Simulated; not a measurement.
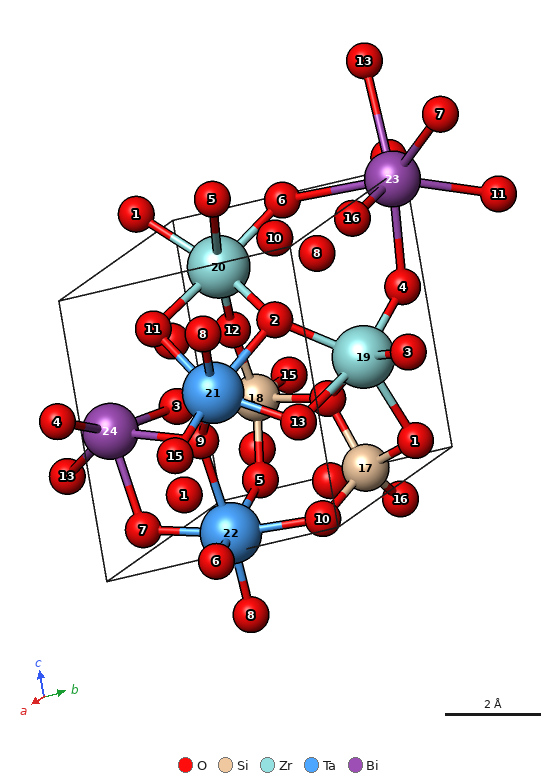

The input geometry (ball-and-stick view of the cell of the calculation, set on other vectors, seen slightly off an axis; bonded neighbours outside the cell are drawn too; atoms are numbered from 1 in the order of the input). An atom can appear more than once, as a periodic image.

## Geometry relaxation, with input and output: ZrTaBiSiO8 (part 1 of 3)

System: ZrTaBiSiO8 (P1, 24 atoms in the cell).
Method: DFT PBE, scalar-relativistic, plane waves, PAW, no spin polarisation.

The structure was built on a prototype by a generator; it need not be a known phase. It belongs to a series of runs on one base structure; here: elements placed on the fluorite lattice with like neighbours, relaxed further on a centred mesh. Figures and captions count atoms from 1; the log counts them from 0 in places.

## The input
```yaml
crystal:
  lattice:
    - [-5.3596841074, 5.4673323238, 0.0516709449]
    - [-5.0731292859, 0.3382257665, 5.5125591628]
    - [-0.0089752114, 5.5100280573, 5.8418097179]
  atoms:
    - { symbol: O, position: [0.8732070705, 0.7893564925, 0.4834072408] }
    - { symbol: O, position: [0.3097493566, 0.0191970063, 0.365609713] }
    - { symbol: O, position: [0.7960883789, 0.2732750561, 0.4005913288] }
    - { symbol: O, position: [0.9726049475, 0.8803494047, 0.7761666988] }
    - { symbol: O, position: [0.4781022244, 0.3261713015, 0.3554419181] }
    - { symbol: O, position: [0.4178455377, 0.8136638105, 0.7889685565] }
    - { symbol: O, position: [0.7861772767, 0.4191080628, 0.9519398289] }
    - { symbol: O, position: [0.4176958475, 0.3675003536, 0.9879651945] }
    - { symbol: O, position: [0.5594829034, 0.7364528378, 0.0939248448] }
    - { symbol: O, position: [0.1608897711, 0.6503076196, 0.1950164214] }
    - { symbol: O, position: [0.7003120407, 0.9646344813, 0.1381904649] }
    - { symbol: O, position: [0.571762838, 0.5803971373, 0.5146738818] }
    - { symbol: O, position: [0.1504101717, 0.1065096171, 0.1143942004] }
    - { symbol: O, position: [0.2341555568, 0.5845288072, 0.5325110635] }
    - { symbol: O, position: [0.4926649788, 0.1816458868, 0.7485913066] }
    - { symbol: O, position: [0.0300687557, 0.326102802, 0.5833332808] }
    - { symbol: Si, position: [0.084726785, 0.5584248958, 0.4549725693] }
    - { symbol: Si, position: [0.5164968481, 0.39328598, 0.5066130755] }
    - { symbol: Zr, position: [0.027306392, 0.9690865426, 0.4786336086] }
    - { symbol: Zr, position: [0.5638460825, 0.8612568632, 0.4758223912] }
    - { symbol: Ta, position: [0.4470813091, 0.0627928239, 0.0438627335] }
    - { symbol: Ta, position: [0.4729731881, 0.5414815067, 0.0435055185] }
    - { symbol: Bi, position: [0.0093769293, 0.0620255969, 0.9103900869] }
    - { symbol: Bi, position: [0.9111333891, 0.5291450776, 0.0608825605] }
  symmetry: { detect: false }
basis:
  ecutwfc: 420
kpoints:
  mp_grid: { grid: [3, 3, 3] }
hamiltonian:
  xc: pbe
scf:
  occupations: { method: gaussian, width: 0.1 }
  lower_state_search: "off"
output:
  forces: true
  stress: true
  eigenvalues: true
relax:
  adjacent_minimum: "off"
  f_tol: 0.04
  max_steps: 25
  cell: { stress_tol: 0.3 }
```

Hardware: 4 threads of Intel Xeon (Granite Rapids), 192 GiB of memory available, shared host.

Launch command:
```bash
dft run input.yaml --threads 4 --pin off --max-ram 9216MiB --backend cpu --events-out ev --progress --plain --runs-dir out
```

## Output
```
Engine: dft, x86_64-unknown-linux-gnu
Pseudopotentials: kind: paw
Pseudopotential: O, paw, valence charge 6, recommended cutoff 420 eV (normal), O.paw
Pseudopotential: Si, paw, valence charge 4, recommended cutoff 420 eV (normal), Si.paw
Pseudopotential: Zr, paw, valence charge 12, recommended cutoff 420 eV (normal), Zr.paw
Pseudopotential: Ta, paw, valence charge 13, recommended cutoff 420 eV (normal), Ta.paw
Pseudopotential: Bi, paw, valence charge 15, recommended cutoff 420 eV (normal), Bi.paw
Functional definition: PBE
  parameter kappa = 0.804
  parameter beta = 0.06672455060314922
  exchange = pbe_x(kappa = kappa, mu = beta*pi^2/3)
  correlation = pbe_c(beta = beta)
Crystal: 24 atoms, lattice volume = 312.524 Å³
Basis set: ecut = 420 eV, 6107 PW (Γ), exchange–correlation on 108×108×108 points (8 copies of the dense FFT grid, shifted against one another)
Bands: 116, of which v1, the nominal top of the filled ones, is band 92 counted from 1 (91 counted from 0)
Symmetry: 1 space group operations
k-points: 14 of 27 (time reversal used)
Non-local potential: O, projectors of the file, l = 0: 2, l = 1: 2, l = 2: 1
Non-local potential: Si, projectors of the file, l = 0: 2, l = 1: 2, l = 2: 2
Non-local potential: Zr, projectors of the file, l = 0: 3, l = 1: 2, l = 2: 2, l = 3: 2
Non-local potential: Ta, projectors of the file, l = 0: 3, l = 1: 2, l = 2: 2, l = 3: 1
Non-local potential: Bi, projectors of the file, l = 0: 2, l = 1: 2, l = 2: 2, l = 3: 2
PAW form: soft (Blöchl's): semilocal exchange-correlation on the pseudo side does not see the compensation charge
PAW one-centre angular grid: O, 110 points (default); XC on 64 Gauss nodes
PAW one-centre angular grid: Si, 110 points (default); XC on 64 Gauss nodes
PAW one-centre angular grid: Zr, 590 points (default); XC on 64 Gauss nodes
PAW one-centre angular grid: Ta, 590 points (default); XC on 64 Gauss nodes
PAW one-centre angular grid: Bi, 590 points (default); XC on 64 Gauss nodes
Initial density: superposition of atomic densities (neutral atoms: chi_scale 0, normalization atom), corrected by the library's trained network
Initial wavefunctions: pseudopotential atomic-orbital guess
Functional: x = pbe(κ = 0.804, μ = 0.2195149727645171), c = pbe(β = 0.06672455060314922)
SCF iter   1: F=—  HF=-63397.292898 eV  |F-HF|=—  |Δ(HF+E_count)|=         —  Δρ=3.40e-3  dr2=3.60e-2  ethr=1.77e-3  ⟨swp⟩=5.9  Hψ=6659  notcnv=0  defer=9
preconditioner: auto → Resta (q_TF=auto, 2.498 Å⁻¹)  ε∞=4.1  [insulator: Δε(μ)=3.344 eV  Ē_g=15.284 eV  σ=0.100 eV  W_gap=1.00  n_scr=76 (ndim 8)  ℏωp=26.9 eV  f_vac=0.045  D(μ)=0.00/eV (n_scr^D=0)  ε∞_Penn≈4.1]
SCF iter   2: F=—  HF=-63397.288994 eV  |F-HF|=—  |Δ(HF+E_count)|=   3.90e-3  Δρ=1.81e-3  dr2=9.29e-3  ethr=1.96e-5  ⟨swp⟩=2.0  Hψ=3085  notcnv=0  defer=11
SCF iter   3: F=—  HF=-63397.289450 eV  |F-HF|=—  |Δ(HF+E_count)|=   4.56e-4  Δρ=1.00e-3  dr2=3.27e-3  ethr=5.05e-6  ⟨swp⟩=2.0  Hψ=2108  notcnv=0  defer=11
SCF iter   4: F=—  HF=-63397.288981 eV  |F-HF|=—  |Δ(HF+E_count)|=   4.69e-4  Δρ=2.73e-4  dr2=2.48e-4  ethr=1.78e-6  ⟨swp⟩=2.0  Hψ=2121  notcnv=0  defer=11
SCF iter   5: F=—  HF=-63397.288987 eV  |F-HF|=—  |Δ(HF+E_count)|=   5.51e-6  Δρ=1.22e-4  dr2=4.88e-5  ethr=1.35e-7  ⟨swp⟩=2.0  Hψ=2104  notcnv=0  defer=11
SCF iter   6: F=—  HF=-63397.288773 eV  |F-HF|=—  |Δ(HF+E_count)|=   2.14e-4  Δρ=7.42e-5  dr2=1.60e-5  ethr=2.65e-8  ⟨swp⟩=2.0  Hψ=2499  notcnv=0  defer=14
SCF iter   7: F=—  HF=-63397.288773 eV  |F-HF|=—  |Δ(HF+E_count)|=   1.09e-7  Δρ=2.06e-5  dr2=1.15e-6  ethr=8.70e-9  ⟨swp⟩=2.0  Hψ=2128  notcnv=0  defer=14
SCF iter   8: F=—  HF=-63397.288774 eV  |F-HF|=—  |Δ(HF+E_count)|=   9.09e-7  Δρ=1.41e-5  dr2=5.52e-7  ethr=6.25e-10  ⟨swp⟩=2.0  Hψ=2237  notcnv=0  defer=14
SCF iter   9: F=-63397.288774 eV  HF=-63397.288774 eV  |F-HF|=2.81e-8  |Δ(HF+E_count)|=   1.69e-8  Δρ=3.15e-6  dr2=2.63e-8  ethr=5.43e-11  ⟨swp⟩=9.6  Hψ=8227  notcnv=0
SCF 1 converged in 9 iterations: F = -63397.288774 eV  dr2 = 2.63e-8
  greatest PAW one-centre occupation: 0.999 electrons in one spin orbital (limit 2), on the Ta atom at site 20 (counted from 0), in its partial waves of l = 0
relax step   1: F+E_penalty+E_count = -63397.28877420 eV  Δ(F+E_penalty+E_count) = +0.000e0 eV  max|allowed force component| = 6.376e-2 eV/Å  Δτ_max = 0.0000 Å  P = +1.086 GPa  Ω = 312.524 Å³  (9 SCF iters, dr2 threshold 1.00e-7 eV, accepted)
Crystal: 24 atoms, lattice volume = 316.446 Å³
Basis set: ecut = 420 eV, 6209 PW (Γ), exchange–correlation on 108×108×108 points (8 copies of the dense FFT grid, shifted against one another)
Initial density: handed on by an earlier stage of this run
Initial wavefunctions: those handed on with the density
iter 1 solved again at ethr=1.87e-5 eV; its pass at ethr=3.10e-3 eV (dr2=3.44e-2 eV) is discarded
SCF iter   1: F=—  HF=-63397.309860 eV  |F-HF|=—  |Δ(HF+E_count)|=         —  Δρ=4.33e-3  dr2=3.43e-2  ethr=1.87e-5  ⟨swp⟩=1.9  Hψ=9035  notcnv=0
preconditioner: auto → Resta (q_TF=auto, 2.493 Å⁻¹)  ε∞=4.1  [insulator: Δε(μ)=3.293 eV  Ē_g=15.226 eV  σ=0.100 eV  W_gap=1.00  n_scr=76 (ndim 8)  ℏωp=26.7 eV  f_vac=0.051  D(μ)=0.00/eV (n_scr^D=0)  ε∞_Penn≈4.1]
SCF iter   2: F=—  HF=-63397.306493 eV  |F-HF|=—  |Δ(HF+E_count)|=   3.37e-3  Δρ=2.19e-3  dr2=8.43e-3  ethr=1.87e-5  ⟨swp⟩=2.9  Hψ=2733  notcnv=0
SCF iter   3: F=—  HF=-63397.307401 eV  |F-HF|=—  |Δ(HF+E_count)|=   9.08e-4  Δρ=1.11e-3  dr2=3.27e-3  ethr=4.58e-6  ⟨swp⟩=2.0  Hψ=2608  notcnv=0
SCF iter   4: F=—  HF=-63397.307192 eV  |F-HF|=—  |Δ(HF+E_count)|=   2.09e-4  Δρ=2.47e-4  dr2=2.21e-4  ethr=1.78e-6  ⟨swp⟩=2.0  Hψ=2356  notcnv=0
SCF iter   5: F=—  HF=-63397.307028 eV  |F-HF|=—  |Δ(HF+E_count)|=   1.64e-4  Δρ=1.58e-4  dr2=6.97e-5  ethr=1.20e-7  ⟨swp⟩=2.0  Hψ=2338  notcnv=0
SCF iter   6: F=—  HF=-63397.307027 eV  |F-HF|=—  |Δ(HF+E_count)|=   7.99e-7  Δρ=4.94e-5  dr2=7.06e-6  ethr=3.79e-8  ⟨swp⟩=2.0  Hψ=2340  notcnv=0
SCF iter   7: F=-63397.307033 eV  HF=-63397.307034 eV  |F-HF|=1.06e-6  |Δ(HF+E_count)|=   6.32e-6  Δρ=2.82e-5  dr2=2.32e-6  ethr=1.30e-9  ⟨swp⟩=7.6  Hψ=6334  notcnv=0
SCF 2 converged in 7 iterations: F = -63397.307033 eV  dr2 = 2.32e-6
[... from here on the iterations of each SCF are left out, up to the last one ...]
relax step   2: F+E_penalty+E_count = -63397.30703274 eV  Δ(F+E_penalty+E_count) = -1.826e-2 eV  max|allowed force component| = 2.122e-1 eV/Å  Δτ_max = 0.0495 Å  P = -0.423 GPa  Ω = 316.446 Å³  energy of the carried Pulay correction = -1.515e-2 eV  (7 SCF iters, dr2 threshold 2.40e-6 eV, accepted)
Crystal: 24 atoms, lattice volume = 315.667 Å³
Basis set: ecut = 420 eV, 6185 PW (Γ), exchange–correlation on 108×108×108 points (8 copies of the dense FFT grid, shifted against one another)
preconditioner: auto → Resta (q_TF=auto, 2.494 Å⁻¹)  ε∞=4.1  [insulator: Δε(μ)=3.302 eV  Ē_g=15.239 eV  σ=0.100 eV  W_gap=1.00  n_scr=76 (ndim 8)  ℏωp=26.8 eV  f_vac=0.047  D(μ)=0.00/eV (n_scr^D=0)  ε∞_Penn≈4.1]
SCF 3 converged in 6 iterations: F = -63397.326051 eV  dr2 = 4.95e-7
relax step   3: F+E_penalty+E_count = -63397.32605079 eV  Δ(F+E_penalty+E_count) = -1.902e-2 eV  max|allowed force component| = 8.460e-2 eV/Å  Δτ_max = 0.0152 Å  P = -0.114 GPa  Ω = 315.667 Å³  energy of the carried Pulay correction = -1.215e-2 eV  (6 SCF iters, dr2 threshold 2.40e-6 eV, accepted)
Crystal: 24 atoms, lattice volume = 315.673 Å³
Basis set: ecut = 420 eV, 6173 PW (Γ), exchange–correlation on 108×108×108 points (8 copies of the dense FFT grid, shifted against one another)
preconditioner: auto → Resta (q_TF=auto, 2.494 Å⁻¹)  ε∞=4.1  [insulator: Δε(μ)=3.261 eV  Ē_g=15.253 eV  σ=0.100 eV  W_gap=1.00  n_scr=76 (ndim 8)  ℏωp=26.8 eV  f_vac=0.048  D(μ)=0.00/eV (n_scr^D=0)  ε∞_Penn≈4.1]
SCF 4 converged in 8 iterations: F = -63397.307358 eV  dr2 = 3.32e-7
relax step   4: F+E_penalty+E_count = -63397.30735801 eV  Δ(F+E_penalty+E_count) = +1.869e-2 eV  max|allowed force component| = 4.891e-1 eV/Å  Δτ_max = 0.0764 Å  P = +0.142 GPa  Ω = 315.673 Å³  energy of the carried Pulay correction = -1.218e-2 eV  (8 SCF iters, dr2 threshold 4.47e-7 eV, rejected (line search))
Crystal: 24 atoms, lattice volume = 315.491 Å³
Basis set: ecut = 420 eV, 6181 PW (Γ), exchange–correlation on 108×108×108 points (8 copies of the dense FFT grid, shifted against one another)
preconditioner: auto → Resta (q_TF=auto, 2.494 Å⁻¹)  ε∞=4.1  [insulator: Δε(μ)=3.290 eV  Ē_g=15.253 eV  σ=0.100 eV  W_gap=1.00  n_scr=76 (ndim 8)  ℏωp=26.8 eV  f_vac=0.048  D(μ)=0.00/eV (n_scr^D=0)  ε∞_Penn≈4.1]
SCF 5 converged in 10 iterations: F = -63397.334054 eV  dr2 = 6.20e-9
relax step   5: F+E_penalty+E_count = -63397.33405364 eV  Δ(F+E_penalty+E_count) = -8.003e-3 eV  max|allowed force component| = 4.578e-2 eV/Å  Δτ_max = 0.0246 Å  P = +0.045 GPa  Ω = 315.491 Å³  energy of the carried Pulay correction = -1.148e-2 eV  (10 SCF iters, accepted)
Crystal: 24 atoms, lattice volume = 315.139 Å³
Basis set: ecut = 420 eV, 6171 PW (Γ), exchange–correlation on 108×108×108 points (8 copies of the dense FFT grid, shifted against one another)
preconditioner: auto → Resta (q_TF=auto, 2.494 Å⁻¹)  ε∞=4.1  [insulator: Δε(μ)=3.270 eV  Ē_g=15.252 eV  σ=0.100 eV  W_gap=1.00  n_scr=76 (ndim 8)  ℏωp=26.8 eV  f_vac=0.047  D(μ)=0.00/eV (n_scr^D=0)  ε∞_Penn≈4.1]
SCF 6 converged in 8 iterations: F = -63397.334452 eV  dr2 = 3.95e-8
relax step   6: F+E_penalty+E_count = -63397.33445229 eV  Δ(F+E_penalty+E_count) = -3.986e-4 eV  max|allowed force component| = 8.645e-2 eV/Å  Δτ_max = 0.0463 Å  P = +0.082 GPa  Ω = 315.139 Å³  energy of the carried Pulay correction = -1.012e-2 eV  (8 SCF iters, dr2 threshold 1.31e-7 eV, rejected (line search))
Crystal: 24 atoms, lattice volume = 315.415 Å³
Basis set: ecut = 420 eV, 6183 PW (Γ), exchange–correlation on 108×108×108 points (8 copies of the dense FFT grid, shifted against one another)
preconditioner: auto → Resta (q_TF=auto, 2.494 Å⁻¹)  ε∞=4.1  [insulator: Δε(μ)=3.268 eV  Ē_g=15.250 eV  σ=0.100 eV  W_gap=1.00  n_scr=76 (ndim 8)  ℏωp=26.8 eV  f_vac=0.048  D(μ)=0.00/eV (n_scr^D=0)  ε∞_Penn≈4.1]
SCF 7 converged in 9 iterations: F = -63397.336271 eV  dr2 = 2.89e-9
relax step   7: F+E_penalty+E_count = -63397.33627057 eV  Δ(F+E_penalty+E_count) = -2.217e-3 eV  max|allowed force component| = 2.826e-2 eV/Å  Δτ_max = 0.0229 Å  P = +0.007 GPa  Ω = 315.415 Å³  energy of the carried Pulay correction = -1.119e-2 eV  (9 SCF iters, accepted)
Initial wavefunctions: pseudopotential atomic-orbital guess (no wavefunctions were taken with the density)
preconditioner: auto → Resta (q_TF=auto, 2.494 Å⁻¹)  ε∞=4.1  [insulator: Δε(μ)=3.270 eV  Ē_g=15.250 eV  σ=0.100 eV  W_gap=1.00  n_scr=76 (ndim 8)  ℏωp=26.8 eV  f_vac=0.047  D(μ)=0.00/eV (n_scr^D=0)  ε∞_Penn≈4.1]
SCF 8 converged in 5 iterations: F = -63397.354635 eV  dr2 = 4.58e-9
relax step   8: F+E_penalty+E_count = -63397.35463481 eV  Δ(F+E_penalty+E_count) = -1.836e-2 eV  max|allowed force component| = 2.690e-2 eV/Å  Δτ_max = 0.0000 Å  P = +0.102 GPa  Ω = 315.415 Å³  stress off target by 3.21e-1 GPa  SCF on the basis re-selected at this cell (its energy is not comparable with the rows above)  (5 SCF iters)
basis re-selected at this cell: Δ(F+E_penalty+E_count) = -1.836e-2 eV, ΔP = +0.095 GPa vs the last step (what re-selecting the basis moved, of the pressure what is left beyond the Pulay correction that the steps carried, after the strain that the cell walked since its last selection, with what the two solves' SCF thresholds leave and, on support functions, any second-order correction that the steps lacked; it is no measure of the basis error at this ecutwfc). This SCF's stress stands 3.21e-1 GPa from its target on what of the cell is left free (relax.cell.stress_tol is 3.00e-1 GPa) and its largest allowed force component is 2.69e-2 eV/Å (relax.f_tol is 4.00e-2 eV/Å): not within both, so this SCF does not close the relaxation
Crystal: 24 atoms, lattice volume = 315.788 Å³
preconditioner: auto → Resta (q_TF=auto, 2.493 Å⁻¹)  ε∞=4.1  [insulator: Δε(μ)=3.265 eV  Ē_g=15.245 eV  σ=0.100 eV  W_gap=1.00  n_scr=76 (ndim 8)  ℏωp=26.8 eV  f_vac=0.048  D(μ)=0.00/eV (n_scr^D=0)  ε∞_Penn≈4.1]
SCF 9 converged in 7 iterations: F = -63397.353389 eV  dr2 = 1.02e-7
relax step   9: F+E_penalty+E_count = -63397.35338907 eV  Δ(F+E_penalty+E_count) = +1.246e-3 eV  max|allowed force component| = 5.739e-2 eV/Å  Δτ_max = 0.0159 Å  P = -0.015 GPa  Ω = 315.788 Å³  energy of the carried Pulay correction = -1.448e-3 eV  (7 SCF iters, dr2 threshold 2.57e-7 eV, accepted)
Crystal: 24 atoms, lattice volume = 315.701 Å³
preconditioner: auto → Resta (q_TF=auto, 2.494 Å⁻¹)  ε∞=4.1  [insulator: Δε(μ)=3.269 eV  Ē_g=15.244 eV  σ=0.100 eV  W_gap=1.00  n_scr=76 (ndim 8)  ℏωp=26.8 eV  f_vac=0.047  D(μ)=0.00/eV (n_scr^D=0)  ε∞_Penn≈4.1]
SCF 10 converged in 7 iterations: F = -63397.354549 eV  dr2 = 2.72e-8
relax step  10: F+E_penalty+E_count = -63397.35454927 eV  Δ(F+E_penalty+E_count) = -1.160e-3 eV  max|allowed force component| = 4.893e-2 eV/Å  Δτ_max = 0.0175 Å  P = -0.044 GPa  Ω = 315.701 Å³  energy of the carried Pulay correction = -1.111e-3 eV  (7 SCF iters, dr2 threshold 2.06e-7 eV, accepted)
Crystal: 24 atoms, lattice volume = 315.534 Å³
Basis set: ecut = 420 eV, 6175 PW (Γ), exchange–correlation on 108×108×108 points (8 copies of the dense FFT grid, shifted against one another)
preconditioner: auto → Resta (q_TF=auto, 2.494 Å⁻¹)  ε∞=4.1  [insulator: Δε(μ)=3.265 eV  Ē_g=15.246 eV  σ=0.100 eV  W_gap=1.00  n_scr=76 (ndim 8)  ℏωp=26.8 eV  f_vac=0.047  D(μ)=0.00/eV (n_scr^D=0)  ε∞_Penn≈4.1]
SCF 11 converged in 6 iterations: F = -63397.355548 eV  dr2 = 6.14e-8
relax step  11: F+E_penalty+E_count = -63397.35554801 eV  Δ(F+E_penalty+E_count) = -9.987e-4 eV  max|allowed force component| = 2.490e-2 eV/Å  Δτ_max = 0.0057 Å  P = -0.003 GPa  Ω = 315.534 Å³  energy of the carried Pulay correction = -4.759e-4 eV  (6 SCF iters, dr2 threshold 1.50e-7 eV, accepted)
iter 1 solved again at ethr=1.64e-7 eV; its pass at ethr=3.10e-3 eV (dr2=3.02e-4 eV) is discarded
SCF iter   1: F=—  HF=-63397.356606 eV  |F-HF|=—  |Δ(HF+E_count)|=         —  Δρ=5.21e-5  dr2=5.39e-7  ethr=1.64e-7  ⟨swp⟩=3.9  Hψ=11519  notcnv=0
preconditioner: auto → Resta (q_TF=auto, 2.494 Å⁻¹)  ε∞=4.1  [insulator: Δε(μ)=3.266 eV  Ē_g=15.246 eV  σ=0.100 eV  W_gap=1.00  n_scr=76 (ndim 8)  ℏωp=26.8 eV  f_vac=0.047  D(μ)=0.00/eV (n_scr^D=0)  ε∞_Penn≈4.1]
SCF iter   2: F=—  HF=-63397.356413 eV  |F-HF|=—  |Δ(HF+E_count)|=   1.92e-4  Δρ=2.66e-5  dr2=1.56e-7  ethr=2.93e-10  ⟨swp⟩=2.6  Hψ=2960  notcnv=0
SCF iter   3: F=—  HF=-63397.356440 eV  |F-HF|=—  |Δ(HF+E_count)|=   2.65e-5  Δρ=6.49e-6  dr2=8.38e-8  ethr=8.45e-11  ⟨swp⟩=2.0  Hψ=2548  notcnv=0
SCF iter   4: F=-63397.356440 eV  HF=-63397.356440 eV  |F-HF|=8.49e-9  |Δ(HF+E_count)|=   3.71e-7  Δρ=9.04e-7  dr2=2.53e-9  ethr=4.70e-12  ⟨swp⟩=5.1  Hψ=6985  notcnv=0
SCF 12 converged in 4 iterations: F = -63397.356440 eV  dr2 = 2.53e-9
relax step  12: F+E_penalty+E_count = -63397.35644019 eV  Δ(F+E_penalty+E_count) = -8.922e-4 eV  max|allowed force component| = 2.484e-2 eV/Å  Δτ_max = 0.0000 Å  P = -0.001 GPa  Ω = 315.534 Å³  stress off target by 5.08e-2 GPa  SCF on the basis re-selected at this cell (its energy is not comparable with the rows above)  (4 SCF iters)
```

The PBE cell relaxation behind this (24 atoms in its input) needed 1.9 min of wall time on 4 threads of Intel Xeon 6975P-C (Granite Rapids). The machine was shared, and the program was a development build.
